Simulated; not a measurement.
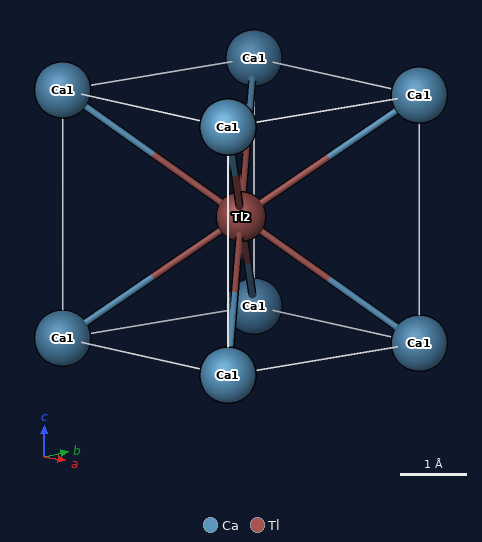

*The structure (ball-and-stick view of the cell of the calculation, seen at an oblique angle; atoms are numbered from 1 in the order of the input). An atom can appear more than once, as a periodic image.*

Near neighbours in the periodic cell (some may lie outside the picture): Ca has 8 Tl at 3.35 Å; Tl has 8 Ca at 3.35 Å.

**Single-point calculation, with input and output: CaTl**

System: CaTl (Pm-3m, 2 atoms in the cell).
Method: DFT PBEsol, scalar-relativistic, plane waves, PAW, no spin polarisation.

It belongs to a series of runs on one base structure; here: volume 28.947 Å³/atom. Figures and captions count atoms from 1; the log counts them from 0 in places.

Log:
```
Engine: dft, x86_64-unknown-linux-gnu
Pseudopotentials: kind: paw
Pseudopotential: Ca, paw, valence charge 10, recommended cutoff 420 eV (normal), Ca.paw
Pseudopotential: Tl, paw, valence charge 13, recommended cutoff 420 eV (normal), Tl.paw
Functional definition: PBEsol
  exchange = pbesol_x
  correlation = pbesol_c
Crystal: 2 atoms, lattice volume = 57.895 Å³
Basis set: ecut = 420 eV, 1141 PW (Γ), exchange–correlation on 54×54×54 points (8 copies of the dense FFT grid, shifted against one another)
Bands: 16, of which v1, the nominal top of the filled ones, is band 12 counted from 1 (11 counted from 0)
Symmetry: 48 space group operations
Space group: Pm-3m (ITA 221), of the structure as read, at distance tolerance 3.9e-5 Å
k-points: 56 of 1000
Non-local potential: Ca, projectors of the file, l = 0: 3, l = 1: 2, l = 2: 2
Non-local potential: Tl, projectors of the file, l = 0: 2, l = 1: 2, l = 2: 2, l = 3: 1
PAW form: soft (Blöchl's): semilocal exchange-correlation on the pseudo side does not see the compensation charge
PAW frozen core: Ca, regenerated for the run's functional, and the local potential with it (the file was generated under x = pbe(κ = 0.804, μ = 0.2195149727645171), c = pbe(β = 0.06672455060314922))
PAW frozen core: Tl, regenerated for the run's functional, and the local potential with it (the file was generated under x = pbe(κ = 0.804, μ = 0.2195149727645171), c = pbe(β = 0.06672455060314922))
PAW one-centre angular grid: Ca, 110 points (default); XC on 64 Gauss nodes
PAW one-centre angular grid: Tl, 590 points (default); XC on 64 Gauss nodes
Initial density: superposition of atomic densities (neutral atoms: chi_scale 0, normalization atom), corrected by the library's trained network
Initial wavefunctions: pseudopotential atomic-orbital guess
Functional: x = pbesol(κ = 0.804, μ = 0.12345679012345678), c = pbesol(β = 0.046)
SCF iter   1: F=—  HF=-13090.419720 eV  |F-HF|=—  |Δ(HF+E_count)|=         —  Δρ=2.99e-3  dr2=6.62e-3  ethr=1.77e-3  ⟨swp⟩=6.3  Hψ=5158  notcnv=0
preconditioner: auto → Resta (q_TF=auto, 2.339 Å⁻¹)  ε∞=3.2  [insulator: Δε(μ)=0.105 eV  Ē_g=15.164 eV  σ=0.050 eV  W_gap=0.86  n_scr=18 (ndim 8)  ℏωp=22.4 eV  f_vac=0.000  D(μ)=0.16/eV (n_scr^D=0)  ε∞_Penn≈3.2]
SCF iter   2: F=—  HF=-13090.418086 eV  |F-HF|=—  |Δ(HF+E_count)|=   1.63e-3  Δρ=1.12e-3  dr2=7.52e-4  ethr=2.88e-5  ⟨swp⟩=2.9  Hψ=2163  notcnv=0  defer=25
SCF iter   3: F=—  HF=-13090.417819 eV  |F-HF|=—  |Δ(HF+E_count)|=   2.66e-4  Δρ=2.93e-4  dr2=3.65e-5  ethr=3.27e-6  ⟨swp⟩=2.0  Hψ=1477  notcnv=0  defer=25
SCF iter   4: F=—  HF=-13090.417820 eV  |F-HF|=—  |Δ(HF+E_count)|=   8.10e-7  Δρ=7.61e-5  dr2=2.16e-6  ethr=1.59e-7  ⟨swp⟩=2.0  Hψ=1005  notcnv=0  defer=25
SCF iter   5: F=—  HF=-13090.417821 eV  |F-HF|=—  |Δ(HF+E_count)|=   6.00e-7  Δρ=1.70e-5  dr2=2.89e-7  ethr=9.40e-9  ⟨swp⟩=2.9  Hψ=1461  notcnv=0  defer=25
SCF iter   6: F=-13090.417821 eV  HF=-13090.417821 eV  |F-HF|=1.37e-8  |Δ(HF+E_count)|=   5.78e-8  Δρ=3.95e-6  dr2=1.45e-8  ethr=4.35e-10  ⟨swp⟩=6.3  Hψ=4008  notcnv=0
SCF 1 converged in 6 iterations: F = -13090.417821 eV  dr2 = 1.45e-8
  greatest PAW one-centre occupation: 0.996 electrons in one spin orbital (limit 2), on the Ca atom at site 0 (counted from 0), in its partial waves of l = 0
SCF converged after 6 iterations
Free energy (F): -13090.417821 eV
Harris-Foulkes:  -13090.417821 eV  (|F-HF|=1.37e-8)
Internal energy: -13090.417559 eV  (E = F + TS)
E sigma→0 (E₀):  -13090.417690 eV
Entropy (-TS):   -0.000262 eV (-0.131 meV/atom)
Fermi energy:    8.969479 eV
--- Per-component energies (eV) ---
  E_band       = -141.193416
  E_kinetic    = 611.726500
  E_local      = -1631.148609  (includes V_loc(G=0)·N_el)
  E_nonlocal   = 382.993907
  E_hartree    = 573.734030
  E_xc         = -364.198588
  E_vxc        = -312.209577  (∫ρ·V_xc dr)
  E_paw        = -10855.159115  (= ΣΔE_a)
  E_vpaw       = -340.023919  (= ΣTr[D̂ρ^β])
  E_aug_tail   = 0.000028  (compensation charges beyond the density's cutoff)
  E_ewald      = -1808.522772
  E_core_change = 0.157059  (= ΣΔE_core)
  E_smearing   = -0.000262  (= −TS)
  E_closure    = 0.000000  (closes the sum)
  Σ components = -13090.417821   (vs F -13090.417821, Δ=0.00e0)
--- Forces (eV/Å), atoms counted from 1 ---
  atom   1  Ca    -0.00000000    -0.00000000    -0.00000000
  atom   2  Tl     0.00000000    -0.00000000    -0.00000000
  max |Σ_I F_I| component: 4.95e-29 eV/Å
--- Stress (GPa, compression-positive) ---
       -1.213201      -0.000000       0.000000
        0.000000      -1.213201       0.000000
        0.000000       0.000000      -1.213201
  P = ⅓ Tr σ = -1.2132 GPa (-12.132 kbar)
--- Band table (eV; the first three rows and the last of 56) ---
  k-point 0: bands = ["-32.3339", "-13.3938", "-13.3938", "-13.3938", "-2.5293", "-2.5293", "-2.3405", "-2.3405", "-2.3405", "0.6429", "10.3003", "10.3003", "11.9641", "11.9641", "11.9641", "13.0065"]
  k-point 1: bands = ["-32.3333", "-13.4035", "-13.3931", "-13.3931", "-2.5271", "-2.5097", "-2.3460", "-2.3460", "-2.3394", "0.7448", "9.8323", "10.3211", "11.6739", "11.7061", "11.7061", "13.0023"]
  k-point 2: bands = ["-32.3318", "-13.4287", "-13.3914", "-13.3914", "-2.5211", "-2.4589", "-2.3603", "-2.3603", "-2.3364", "1.0432", "8.5748", "10.3775", "11.2999", "11.2999", "11.8513", "12.9913"]
  k-point 55: bands = ["-32.3166", "-13.4678", "-13.4678", "-13.4678", "-2.4752", "-2.4752", "-2.4752", "-2.1793", "-2.1793", "4.6767", "7.6406", "7.6406", "7.6406", "12.7555", "12.7555", "12.7555"]
```

This output came from the following input.

The input:
```yaml
crystal:
  lattice:
    - [3.8685327895, 0.0, 0.0]
    - [0.0, 3.8685327895, 0.0]
    - [0.0, 0.0, 3.8685327895]
  atoms:
    - { symbol: Ca, position: [0.0, 0.0, 0.0] }
    - { symbol: Tl, position: [0.5, 0.5, 0.5] }
basis:
  ecutwfc: 420
  ecutrho_ratio: 4
kpoints:
  mp_grid: { grid: [10, 10, 10] }
hamiltonian:
  xc: pbesol
scf:
  occupations: { method: gaussian, width: 0.05 }
output:
  forces: true
  stress: true
  eigenvalues: true
```

Launch command:
```bash
dft run input.yaml --threads 4 --pin off --max-ram 8192MiB --backend cpu --events-out ev --progress --plain --runs-dir out
```

Results in brief:

| quantity | value |
| --- | --- |
| outcome | converged |
| space group (tolerance 0.01 Å) | Pm-3m (221) |
| electrons treated | 23 |
| free energy | −13090.4178 eV |
| Fermi energy | 8.969 eV |
| gap on the k-point mesh | none (metallic) |
| pressure | −1.21 GPa |
| largest force (length of the vector) | under 0.001 eV/Å |
| hardware | 4 threads of Intel Xeon (Granite Rapids), 16 GiB of memory available, shared host |
| wall time | 0.62 s (CPU time 1.8 s) |
| peak memory | 0.41 GiB |

Notes:

Spin–orbit coupling is left out, which matters for Tl.
